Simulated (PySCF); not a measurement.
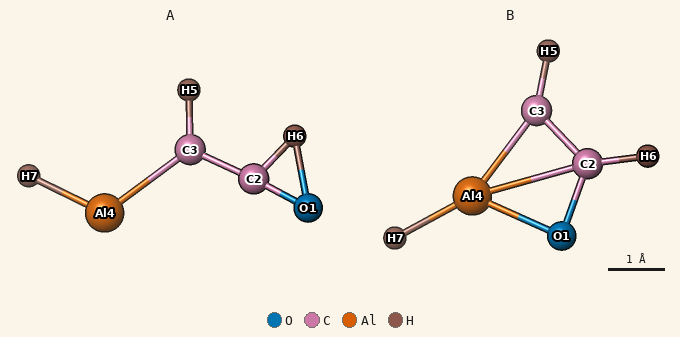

Two geometries of C$_{2}$H$_{3}$AlO, drawn at one scale. One is the start of a relaxation, the other its converged end. A ball-and-stick model, seen at a tilt.

These are results of RKS PBE-D4/def2-SVP, density fitting (PySCF 2.14.0), not measurements. 

Q: Which one is relaxed?

A: Structure B is the relaxed one. The largest move after the best rigid fit is that of O1, 1.66 Å. Largest moves by element: O 1.66 Å, H 1.25 Å, C 0.71 Å, Al 0.59 Å. Near-neighbour distances that change, for instance: O1–Al4 3.754 → 1.825 Å, O1–H6 1.358 → 2.103 Å, C2–Al4 2.794 → 2.175 Å, O1–C2 1.155 → 1.377 Å. New bonds form, among them: O1–Al4 (3.75 → 1.83 Å). Among the angles between lasting bonds that change: O1–C2–C3 176.8° → 116.8°, O1–C2–H6 75.5° → 115.0°, C2–C3–Al4 119.1° → 81.2°. Over 33 geometry steps the energy falls by 130.5 kcal/mol. Cost: 3.2 min on 2 threads of Arm Neoverse V1, with other jobs on the host.
